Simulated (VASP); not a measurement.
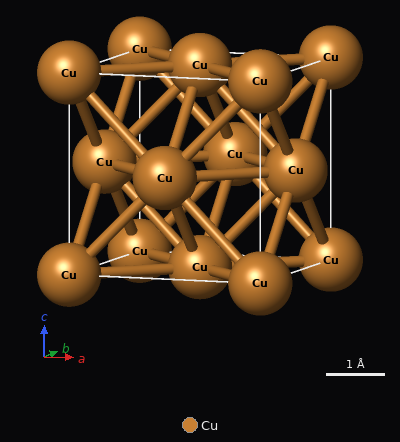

Fig. 1: The structure as given in the input (ball-and-stick view of the cell 4 times as large as that of the calculation, set on its symmetry axes, seen slightly off an axis). Near neighbours in the crystal (not all of them lie inside the picture): Cu has 12 Cu at 2.52 Å.

## Run report: Cu, geometry relaxation (part 1 of 3)

The run: geometry relaxation of Cu (1 atom in the cell). Method and program: Kohn-Sham DFT of a periodic cell, PBE, VASP PAW PBE potentials, recommended, no spin polarisation (VASP 6.6.1).

The structure was built on a prototype by a generator; it need not be a known phase.

INCAR
```
SYSTEM = Cu
PREC = Accurate
ENCUT = 230
EDIFF = 1E-6
ISMEAR = 1
SIGMA = 0.1
LREAL = .FALSE.
LASPH = .TRUE.
NELM = 120
ALGO = Normal
ISIF = 3
LWAVE = .FALSE.
LCHARG = .FALSE.
GGA = PE
IBRION = 2
NSW = 40
EDIFFG = -0.005
```

KPOINTS
```
regular mesh
0
G
  20 20 20
  0 0 0
```

POSCAR
```
Cu
1.0
    0.0000000000      1.7850000000      1.7850000000
    1.7850000000      0.0000000000      1.7850000000
    1.7850000000      1.7850000000      0.0000000000
Cu
1
Direct
    0.0000000000      0.0000000000      0.0000000000
```

Hardware: 1 thread of Intel Xeon (Emerald Rapids), 450 GiB of memory available, shared host.

Run as:
```bash
cat potpaw_PBE.64/Cu/POTCAR > POTCAR
mpirun -np 1 vasp_std > vasp.out
```

OSZICAR
```
N       E                     dE             d eps       ncg     rms          rms(c)
DAV:   1     0.210753372199E+02    0.21075E+02   -0.37474E+03  4713   0.984E+02
DAV:   2    -0.418779676727E+01   -0.25263E+02   -0.23988E+02  4645   0.144E+02
DAV:   3    -0.435310692506E+01   -0.16531E+00   -0.16521E+00  5355   0.150E+01
DAV:   4    -0.435369502842E+01   -0.58810E-03   -0.58807E-03  5192   0.843E-01
DAV:   5    -0.435369903779E+01   -0.40094E-05   -0.40094E-05  5218   0.620E-02    0.832E+00
DAV:   6    -0.364125567270E+01    0.71244E+00   -0.19077E+01  4794   0.771E+01    0.381E+00
DAV:   7    -0.327691835641E+01    0.36434E+00   -0.24361E+00  4873   0.274E+01    0.357E-01
DAV:   8    -0.327053327546E+01    0.63851E-02   -0.71006E-03  5172   0.152E+00    0.321E-01
DAV:   9    -0.326866412659E+01    0.18691E-02   -0.96690E-03  4903   0.154E+00    0.260E-02
DAV:  10    -0.326866039402E+01    0.37326E-05   -0.29442E-05  6361   0.832E-02    0.793E-03
DAV:  11    -0.326865919971E+01    0.11943E-05   -0.89829E-07  3207   0.161E-02    0.134E-03
DAV:  12    -0.326865907798E+01    0.12173E-06   -0.14370E-07  2457   0.502E-03
   1 F= -.32686591E+01 E0= -.32687203E+01  d E =-.326866E+01
       N       E                     dE             d eps       ncg     rms          rms(c)
DAV:   1    -0.162773463389E+03   -0.15950E+03   -0.18292E+03  5584   0.618E+02    0.115E+02
DAV:   2     0.264936806345E+00    0.16304E+03   -0.47961E+02  4635   0.813E+02    0.377E+01
DAV:   3     0.172086278946E+02    0.16944E+02   -0.17303E+01  5201   0.109E+02    0.162E+01
DAV:   4     0.210944136269E+02    0.38858E+01   -0.40970E+00  4875   0.416E+01    0.110E+00
DAV:   5     0.210730776792E+02   -0.21336E-01   -0.12887E-01  5303   0.723E+00    0.311E-01
DAV:   6     0.210710989754E+02   -0.19787E-02   -0.18438E-03  5484   0.130E+00    0.644E-02
DAV:   7     0.210711418529E+02    0.42878E-04   -0.24638E-04  5286   0.515E-01    0.192E-02
DAV:   8     0.210711434686E+02    0.16156E-05   -0.78313E-06  5001   0.481E-02    0.577E-03
DAV:   9     0.210711443281E+02    0.85946E-06   -0.25630E-06  2818   0.547E-02
   2 F= 0.21071144E+02 E0= 0.21071102E+02  d E =0.243398E+02
       N       E                     dE             d eps       ncg     rms          rms(c)
DAV:   1    -0.996044142609E+02   -0.12068E+03   -0.41200E+03  4626   0.154E+03    0.580E+01
DAV:   2    -0.238778586795E+02    0.75727E+02   -0.14329E+02  4805   0.179E+02    0.251E+01
DAV:   3    -0.928195736706E+01    0.14596E+02   -0.96989E+01  5220   0.160E+02    0.111E+01
DAV:   4    -0.770007005708E+01    0.15819E+01   -0.16309E+00  5178   0.260E+01    0.781E+00
DAV:   5    -0.374968732309E+01    0.39504E+01   -0.14457E+01  4963   0.862E+01    0.348E-01
DAV:   6    -0.372912343786E+01    0.20564E-01   -0.53801E-02  5552   0.280E+00    0.977E-01
DAV:   7    -0.371405835361E+01    0.15065E-01   -0.52063E-02  5093   0.473E+00    0.393E-01
DAV:   8    -0.371212896138E+01    0.19294E-02   -0.11461E-02  5216   0.225E+00    0.113E-01
DAV:   9    -0.371192969949E+01    0.19926E-03   -0.10459E-03  5045   0.633E-01    0.222E-02
DAV:  10    -0.371191867451E+01    0.11025E-04   -0.25544E-05  6319   0.689E-02    0.613E-03
DAV:  11    -0.371191756339E+01    0.11111E-05   -0.13128E-05  2863   0.428E-02    0.664E-03
DAV:  12    -0.371191704703E+01    0.51636E-06   -0.22067E-06  2437   0.287E-02
   3 F= -.37119170E+01 E0= -.37119111E+01  d E =-.443258E+00
       N       E                     dE             d eps       ncg     rms          rms(c)
DAV:   1    -0.371883373399E+01   -0.69162E-02   -0.11024E-01  4822   0.725E+00    0.587E-01
DAV:   2    -0.371475950641E+01    0.40742E-02   -0.62477E-02  4808   0.492E+00    0.166E-01
DAV:   3    -0.371375073575E+01    0.10088E-02   -0.69872E-03  4825   0.170E+00    0.812E-02
DAV:   4    -0.371360284425E+01    0.14789E-03   -0.15585E-04  5213   0.141E-01    0.276E-03
DAV:   5    -0.371360253653E+01    0.30773E-06   -0.79100E-07  3333   0.926E-03
   4 F= -.37136025E+01 E0= -.37135984E+01  d E =-.444943E+00
       N       E                     dE             d eps       ncg     rms          rms(c)
DAV:   1    -0.372498483838E+01   -0.11382E-01   -0.22296E-01  4824   0.104E+01    0.838E-01
DAV:   2    -0.371666804349E+01    0.83168E-02   -0.12666E-01  4805   0.705E+00    0.234E-01
DAV:   3    -0.371463166098E+01    0.20364E-02   -0.13994E-02  4821   0.242E+00    0.115E-01
DAV:   4    -0.371433020062E+01    0.30146E-03   -0.31005E-04  5181   0.199E-01    0.357E-03
DAV:   5    -0.371432982629E+01    0.37433E-06   -0.17245E-06  4179   0.141E-02
   5 F= -.37143298E+01 E0= -.37143280E+01  d E =-.445671E+00
       N       E                     dE             d eps       ncg     rms          rms(c)
DAV:   1    -0.371611345476E+01   -0.17833E-02   -0.38793E-02  4820   0.435E+00    0.347E-01
DAV:   2    -0.371466072286E+01    0.14527E-02   -0.21546E-02  4801   0.290E+00    0.955E-02
DAV:   3    -0.371431545988E+01    0.34526E-03   -0.23668E-03  4824   0.993E-01    0.484E-02
DAV:   4    -0.371426189664E+01    0.53563E-04   -0.58958E-05  5205   0.885E-02    0.225E-03
DAV:   5    -0.371426219289E+01   -0.29625E-06   -0.31400E-07  2750   0.780E-03
   6 F= -.37142622E+01 E0= -.37142595E+01  d E =-.445603E+00
       N       E                     dE             d eps       ncg     rms          rms(c)
DAV:   1    -0.371427138846E+01   -0.94918E-05   -0.35371E-05  4382   0.132E-01    0.107E-02
DAV:   2    -0.371427003859E+01    0.13499E-05   -0.21107E-05  4368   0.907E-02    0.309E-03
DAV:   3    -0.371426977193E+01    0.26666E-06   -0.22627E-06  2310   0.308E-02
   7 F= -.37142698E+01 E0= -.37142671E+01  d E =-.757904E-05
       N       E                     dE             d eps       ncg     rms          rms(c)
DAV:   1    -0.371430432600E+01   -0.34287E-04   -0.32599E-04  4805   0.398E-01    0.320E-02
DAV:   2    -0.371429220733E+01    0.12119E-04   -0.18398E-04  4781   0.268E-01    0.888E-03
DAV:   3    -0.371428949314E+01    0.27142E-05   -0.20259E-05  4393   0.919E-02    0.443E-03
DAV:   4    -0.371428911427E+01    0.37887E-06   -0.46879E-07  2428   0.794E-03
   8 F= -.37142891E+01 E0= -.37142865E+01  d E =-.269214E-04
       N       E                     dE             d eps       ncg     rms          rms(c)
DAV:   1    -0.371428920494E+01    0.28821E-06   -0.32177E-08  2311   0.375E-03    0.121E-04
DAV:   2    -0.371428918991E+01    0.15022E-07   -0.79559E-09  2308   0.170E-03
   9 F= -.37142892E+01 E0= -.37142866E+01  d E =-.756399E-07
       N       E                     dE             d eps       ncg     rms          rms(c)
DAV:   1    -0.371428952788E+01   -0.32294E-06   -0.13864E-07  2309   0.827E-03    0.583E-04
DAV:   2    -0.371428951819E+01    0.96941E-08   -0.61843E-08  2307   0.497E-03
  10 F= -.37142895E+01 E0= -.37142869E+01  d E =-.403913E-06
       N       E                     dE             d eps       ncg     rms          rms(c)
DAV:   1    -0.371429021338E+01   -0.68550E-06   -0.60132E-07  2307   0.171E-02    0.129E-03
DAV:   2    -0.371429019659E+01    0.16787E-07   -0.27487E-07  2307   0.105E-02
  11 F= -.37142902E+01 E0= -.37142876E+01  d E =-.108232E-05
       N       E                     dE             d eps       ncg     rms          rms(c)
DAV:   1    -0.371429162720E+01   -0.14138E-05   -0.24464E-06  2379   0.344E-02    0.263E-03
DAV:   2    -0.371429155537E+01    0.71834E-07   -0.11202E-06  2307   0.212E-02
  12 F= -.37142916E+01 E0= -.37142889E+01  d E =-.244109E-05
       N       E                     dE             d eps       ncg     rms          rms(c)
DAV:   1    -0.371429457134E+01   -0.29441E-05   -0.98454E-06  4355   0.688E-02    0.530E-03
DAV:   2    -0.371429426496E+01    0.30639E-06   -0.45679E-06  2611   0.422E-02
  13 F= -.37142943E+01 E0= -.37142916E+01  d E =-.515069E-05
       N       E                     dE             d eps       ncg     rms          rms(c)
DAV:   1    -0.371430088575E+01   -0.63144E-05   -0.39477E-05  4366   0.138E-01    0.106E-02
DAV:   2    -0.371429962638E+01    0.12594E-05   -0.18319E-05  4355   0.843E-02    0.276E-03
DAV:   3    -0.371429938107E+01    0.24531E-06   -0.20838E-06  2307   0.296E-02
  14 F= -.37142994E+01 E0= -.37142969E+01  d E =-.102668E-04
       N       E                     dE             d eps       ncg     rms          rms(c)
DAV:   1    -0.371431440685E+01   -0.14780E-04   -0.12166E-04  4579   0.244E-01    0.197E-02
DAV:   2    -0.371430986427E+01    0.45426E-05   -0.69463E-05  4643   0.165E-01    0.546E-03
DAV:   3    -0.371430889494E+01    0.96933E-06   -0.76337E-06  4349   0.564E-02
  15 F= -.37143089E+01 E0= -.37143064E+01  d E =-.197807E-04
       N       E                     dE             d eps       ncg     rms          rms(c)
DAV:   1    -0.371434741261E+01   -0.37548E-04   -0.48819E-04  4857   0.489E-01    0.393E-02
DAV:   2    -0.371432908712E+01    0.18325E-04   -0.27736E-04  4848   0.329E-01    0.109E-02
DAV:   3    -0.371432493554E+01    0.41516E-05   -0.30495E-05  4499   0.113E-01    0.544E-03
DAV:   4    -0.371432434462E+01    0.59092E-06   -0.70977E-07  2491   0.978E-03
  16 F= -.37143243E+01 E0= -.37143219E+01  d E =-.352303E-04
       N       E                     dE             d eps       ncg     rms          rms(c)
DAV:   1    -0.371443591359E+01   -0.11098E-03   -0.19958E-03  4821   0.986E-01    0.787E-02
DAV:   2    -0.371436210195E+01    0.73812E-04   -0.11112E-03  4811   0.659E-01    0.218E-02
DAV:   3    -0.371434492176E+01    0.17180E-04   -0.12208E-04  4758   0.226E-01    0.109E-02
DAV:   4    -0.371434240714E+01    0.25146E-05   -0.28632E-06  3636   0.195E-02    0.453E-04
DAV:   5    -0.371434235703E+01    0.50105E-07   -0.64344E-08  2319   0.305E-03
  17 F= -.37143424E+01 E0= -.37143402E+01  d E =-.532428E-04
       N       E                     dE             d eps       ncg     rms          rms(c)
DAV:   1    -0.371470318072E+01   -0.36077E-03   -0.79662E-03  4826   0.197E+00    0.158E-01
DAV:   2    -0.371440666087E+01    0.29652E-03   -0.44433E-03  4808   0.132E+00    0.435E-02
DAV:   3    -0.371433676355E+01    0.69897E-04   -0.48782E-04  4823   0.452E-01    0.219E-02
DAV:   4    -0.371432627291E+01    0.10491E-04   -0.11646E-05  5179   0.391E-02    0.864E-04
DAV:   5    -0.371432616372E+01    0.10919E-06   -0.60540E-08  2436   0.276E-03
  18 F= -.37143262E+01 E0= -.37143244E+01  d E =-.370494E-04
       N       E                     dE             d eps       ncg     rms          rms(c)
DAV:   1    -0.371453937279E+01   -0.21310E-03   -0.40612E-03  4813   0.141E+00    0.112E-01
DAV:   2    -0.371438703280E+01    0.15234E-03   -0.22608E-03  4805   0.940E-01    0.310E-02
DAV:   3    -0.371435025764E+01    0.36775E-04   -0.24782E-04  4816   0.322E-01    0.156E-02
DAV:   4    -0.371434448842E+01    0.57692E-05   -0.60290E-06  4830   0.282E-02    0.673E-04
DAV:   5    -0.371434457778E+01   -0.89359E-07   -0.34913E-08  2361   0.234E-03
  19 F= -.37143446E+01 E0= -.37143425E+01  d E =-.554635E-04
```

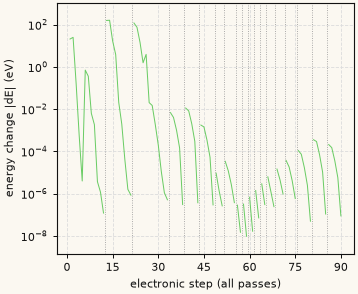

Fig. 2: Convergence of the self-consistent field: energy change |dE| against the electronic step. Each stretch between dotted lines is the SCF of one geometry step of a relaxation. The 19 ionic steps take 2 to 12 electronic steps each. The density is held fixed in the first few steps, and dE rises again when its update begins.

Parts of OUTCAR
```
SYSTEM = Cu
   PREC = Accurate
   ENCUT = 230
   EDIFF = 1E-6
   ISMEAR = 1
   LREAL = .FALSE.
   LASPH = .TRUE.
   NELM = 120
   ISIF = 3
   GGA = PE
   IBRION = 2
   NSW = 40
   EDIFFG = -0.005

 ion  position               nearest neighbor table
   1  0.000  0.000  0.000-

  LATTYP: Found a face centered cubic cell.
 ALAT       =     3.5700000000

  Lattice vectors:

 A1 = (   0.0000000000,   1.7850000000,   1.7850000000)
 A2 = (   1.7850000000,   0.0000000000,   1.7850000000)
 A3 = (   1.7850000000,   1.7850000000,   0.0000000000)

Analysis of symmetry for initial positions (statically):
=====================================================================
 Subroutine PRICEL returns:
 Original cell was already a primitive cell.

 Routine SETGRP: Setting up the symmetry group for a
 face centered cubic supercell.

 Subroutine GETGRP returns: Found 48 space group operations
 (whereof 48 operations were pure point group operations)
 out of a pool of 48 trial point group operations.

The static configuration has the point symmetry O_h .

Analysis of symmetry for dynamics (positions and initial velocities):
=====================================================================
 Subroutine PRICEL returns:
 Original cell was already a primitive cell.

 Routine SETGRP: Setting up the symmetry group for a
 face centered cubic supercell.

 Subroutine GETGRP returns: Found 48 space group operations
 (whereof 48 operations were pure point group operations)
 out of a pool of 48 trial point group operations.

The dynamic configuration has the point symmetry O_h .

 Subroutine INISYM returns: Found 48 space group operations
 (whereof 48 operations are pure point group operations),
 and found     1 'primitive' translations

----------------------------------------------------------------------------------------

                                     Primitive cell

  volume of cell :      11.3748

  direct lattice vectors                    reciprocal lattice vectors
     0.000000000  1.785000000  1.785000000    -0.280112045  0.280112045  0.280112045
     1.785000000  0.000000000  1.785000000     0.280112045 -0.280112045  0.280112045
     1.785000000  1.785000000  0.000000000     0.280112045  0.280112045 -0.280112045

  length of vectors
     2.524371209  2.524371209  2.524371209     0.485168293  0.485168293  0.485168293

  position of ions in fractional coordinates (direct lattice)
     0.000000000  0.000000000  0.000000000

  ion indices of the primitive-cell ions
   primitive index   ion index
                 1           1

----------------------------------------------------------------------------------------

 KPOINTS: regular mesh

Automatic generation of k-mesh.
 Grid dimensions read from file:
 generate k-points for:   20   20   20

 Generating k-lattice:

  Cartesian coordinates                     Fractional coordinates (reciprocal lattice)
    -0.014005602  0.014005602  0.014005602     0.050000000  0.000000000  0.000000000
     0.014005602 -0.014005602  0.014005602     0.000000000  0.050000000  0.000000000
     0.014005602  0.014005602 -0.014005602     0.000000000  0.000000000  0.050000000
```

Run time: the PBE cell relaxation behind this took 50 s (wall time) on one MPI rank of Intel Xeon Platinum 8559C (Emerald Rapids). The machine was shared with other jobs.
